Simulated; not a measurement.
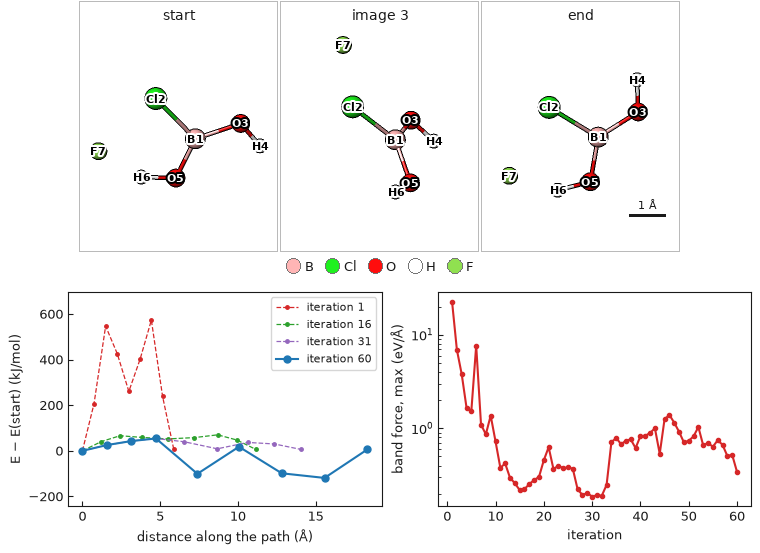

A search for the minimum-energy path of BH$_{2}$O$_{2}$ClF (multiplicity 2) by the nudged elastic band. Images are numbered from 0 (start) to 8 (end). The plot follows the band through its iterations. The picture is a ball-and-stick view, seen at a tilt.

Level of theory: UKS PBE-D4/cc-pVDZ. Run with 7 movable images; climbing image; force threshold 0.05 eV/Å; iteration limit 60; spring constant 0.5 eV/Å²; starting path through a guess of the saddle point.

### Did the band converge, and can the barrier be trusted?

The result isn't final. The band hadn't converged when the run stopped after 60 iterations. The largest component of the band force went from 23 to 0.34 eV/Å. The barrier read from it is provisional, though the highest image hardly moved in the last two iterations. The first iteration put the highest image at 572.9 kJ/mol. Relative to the start the highest point is image 3 at +54.2 kJ/mol and the end lies at +6.2 kJ/mol, but the profile dips to −118.8 kJ/mol at image 7 on the way, so there may be more than one step; on an unconverged band the side maxima are provisional.

The PBE-D4/cc-pVDZ path search behind this (7 atoms in its input) lasted 14 min of wall time on 2 threads of Arm Neoverse V1, with a peak memory of 0.18 GiB. Launch command: `dft run input.yaml --threads 2 --pin off --max-ram 3072MiB --backend cpu --events-out ev --progress --plain --runs-dir out`. The host was shared, and the program was a development build.
